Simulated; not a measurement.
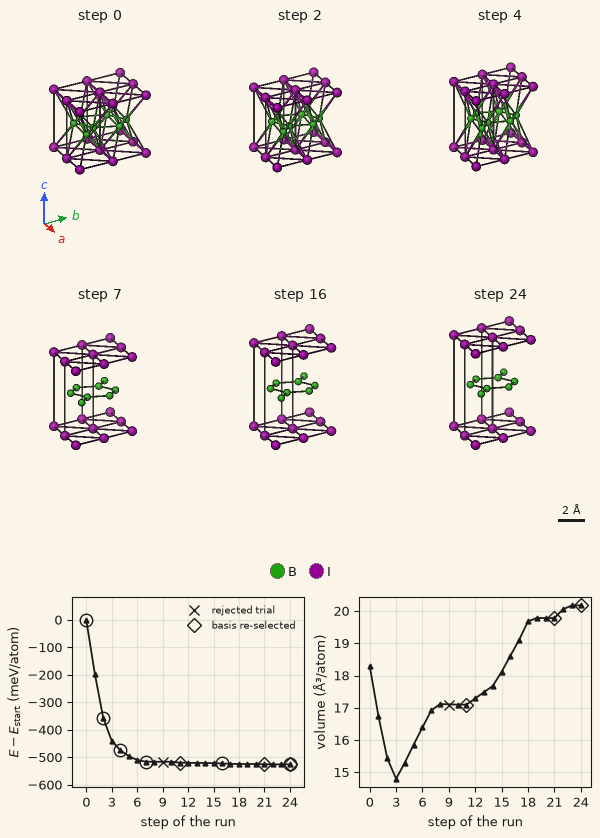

Frames of a relaxation of solid B2I (a generated structure, set up in P6/mmm), marked on the history of the run. Style: ball-and-stick. Shown: the cell of the calculation, reduced to other axes, repeated 2 × 2 × 1 with one cell outlined, slightly off an axis. Lengths and directions refer to the drawn axes.

The start is a swapped structure.

Computed with DFT, PAW plane waves, r2SCAN.

Input
```yaml
crystal:
  lattice:
    - [1.847776, 3.200441, 0.0]
    - [-1.847776, 3.200441, 0.0]
    - [0.0, 0.0, 4.641332]
  atoms:
    - { symbol: B, position: [0.3333, 0.3334, 0.5] }
    - { symbol: B, position: [0.6666, 0.6667, 0.5] }
    - { symbol: I, position: [0.0, 0.0, 0.0] }
  symmetry: { tolerance: 0.0003 }
kpoints:
  mp_grid: { grid: [10, 10, 7], shift: [0, 0, 0] }
magnetization:
  spin_polarized: false
scf:
  occupations: { method: fermi_dirac }
  lower_state_search: "off"
hamiltonian:
  pseudopotentials: { kind: paw }
  xc: r2scan
basis:
  ecutwfc: 500
  fft_grid_basis: typed
relax:
  max_steps: 60
  cell: { p_target: 0.0 }
output:
  forces: true
  stress: true
  eigenvalues: true
  bader: true
  populations: true
  elf: true
  write_potential: true
  volumetric_format: npy
  dos:
    e_range: [-12, 8]
    de: 0.05
    projected: { site_lists: { B: [B], I: [I] } }
checkpoint:
  read: saved_state
```

Run as
```bash
dft run input.yaml --threads 2 --pin off --max-ram 2560MiB --backend cpu --events-out ev --progress --plain --runs-dir out
```

### Describe the path.

No atom moves by more than 0.005 Å relative to the cell. Cell: a = b 3.696 → 3.090 Å (−16.4 %), c 4.641 → 7.321 Å (+57.7 %). Volume +10.2 %. Some distances before and after: B1–I3 3.152 → 4.072 Å, I3–I3 3.696 → 3.090 Å, B1–B2 2.134 → 1.784 Å. The space group stays P6/mmm (No. 191). After 20 accepted moves (24 points after the start) the energy has fallen by 526 meV per atom. All forces vanish by symmetry, so only the cell relaxes. Pressure: −12.18 GPa at the start and 0.01 GPa at the end. The line search rejected the trial step at point 9 of the run, counted from 0. The SCF was repeated 3 times at an unchanged geometry on a basis and grid sized afresh for the cell, which shifted the energy by 3.2 meV per atom at most. Energy changes below include the shifts from bases selected anew. From step 0 to 2: volume −15.7 %, energy −357 meV per atom. From step 2 to 4: volume −0.9 %, energy −117 meV per atom. From step 4 to 7: volume +10.6 %, energy −41.9 meV per atom. From step 7 to 16: volume +10.0 %, energy −6.4 meV per atom. From step 16 to 24: volume +8.4 %, energy −3.2 meV per atom.

| step | E − E(0), meV/atom | pressure, GPa | volume, Å³/atom | note |
| --- | --- | --- | --- | --- |
| 0 | 0.00 | -12.18 | 18.298 |  |
| 1 | -195.17 | -9.07 | 16.732 |  |
| 2 | -357.22 | -3.55 | 15.434 |  |
| 3 | -440.12 | 3.00 | 14.798 |  |
| 4 | -473.98 | 2.38 | 15.302 |  |
| 5 | -495.70 | 1.34 | 15.860 |  |
| 6 | -509.76 | 0.72 | 16.391 |  |
| 7 | -515.92 | 0.37 | 16.917 |  |
| 8 | -516.19 | -0.10 | 17.117 |  |
| 9 | -516.19 | 0.09 | 17.091 | rejected |
| 10 | -516.20 | 0.00 | 17.097 |  |
| 11 | -519.37 | 0.24 | 17.097 | same geometry, new basis |
| 12 | -520.07 | 0.08 | 17.290 |  |
| 13 | -520.46 | 0.01 | 17.484 |  |
| 14 | -520.73 | 0.12 | 17.678 |  |
| 15 | -521.11 | 0.10 | 18.112 |  |
| 16 | -522.35 | 0.16 | 18.612 |  |
| 17 | -523.75 | 0.34 | 19.107 |  |
| 18 | -524.36 | 0.16 | 19.678 |  |
| 19 | -524.37 | -0.09 | 19.785 |  |
| 20 | -524.38 | 0.00 | 19.780 |  |
| 21 | -525.41 | 0.05 | 19.780 | same geometry, new basis |
| 22 | -525.54 | 0.02 | 20.057 |  |
| 23 | -525.54 | 0.01 | 20.173 |  |
| 24 | -525.58 | 0.01 | 20.173 | same geometry, new basis |

The run behind this (3 atoms in its input) took 1.9 min on 2 threads of Arm Neoverse V1, with a peak memory of 0.52 GiB. The host was shared, so the time is rough. The program was a development build.
